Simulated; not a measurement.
**A ladder of methods for C3H11AlO (SMILES C[Al-](C)(C)[OH2+])**

C3H11AlO: 16 atoms, total charge 0, spin state singlet. SMILES: `C[Al-](C)(C)[OH2+]`. Geometry: relaxed at PBE0-D4/def2-TZVP. This is one conformer, not always the lowest.

Each level gives the electronic atomisation energy (eV). The values are calculated. Electronic energies at fixed atoms, without zero-point motion or spin-orbit coupling.

```
                                level                    kind  program  value (eV)  CPU time (all runs)
   SVWN5/6-31G* (spherical functions)                     LDA  unnamed       66.73                8.9 s
  revPBE/6-31G* (spherical functions)                     GGA  unnamed       57.82                 14 s
  r2SCAN/6-31G* (spherical functions)                meta-GGA  unnamed       59.14                 29 s
   BHLYP/6-31G* (spherical functions)           global hybrid  unnamed       57.53                 15 s
 r2SCAN0/6-31G* (spherical functions)         hybrid meta-GGA  unnamed       58.57                 29 s
   wB97X/6-31G* (spherical functions)  range-separated hybrid  unnamed       59.25                 57 s
RPA@PBE0/6-31G* (spherical functions)                     RPA  unnamed       53.22                 25 s
     MP2/6-31G* (spherical functions)     perturbation theory  unnamed       54.07                5.4 s
 BCCD(T)/6-31G* (spherical functions)   coupled cluster or CI  unnamed       53.72                 60 s
```

Correlated wave functions underbind in double-zeta sets. The values span 53.22 to 66.73 eV. Times are those of the runs behind each value, whatever else they computed, on shared processors: orders of magnitude only.

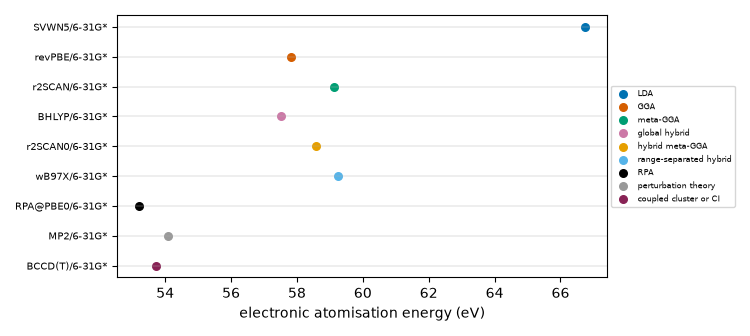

The values of the table, level by level.

Time and hardware: 44 timed runs behind this needed 0.04 to 59 s of wall time each (median 0.58 s), on one thread of Arm Neoverse V1. Launch command of the longest: `dft run in.yaml --threads 1 --pin off --max-ram 3480MiB --events-out events.jsonl --progress --plain --runs-dir runs`. The hosts were shared, so the times are rough. The program was a development build.
